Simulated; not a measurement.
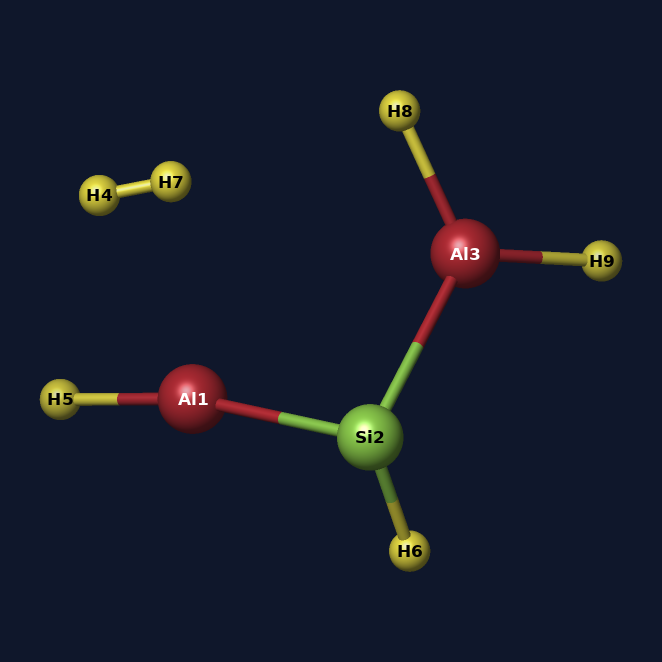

The geometry was computed by an optimisation with PBE0-D4/def2-TZVP. No frequency run is at hand to confirm it as a minimum.

Which atoms are bonded, and how long are the bonds?

```tsv
bond	length (Å)
Al1–Si2	2.294
Al1–H5	1.592
Si2–Al3	2.418
Si2–H6	1.521
Al3–H8	1.604
Al3–H9	1.591
H4–H7	0.760
```

Time and hardware: the PBE0-D4/def2-TZVP run behind this (9 atoms in its input) took 34 s on 2 threads of Arm Neoverse V1. The host was shared with other jobs. The program was a development build.
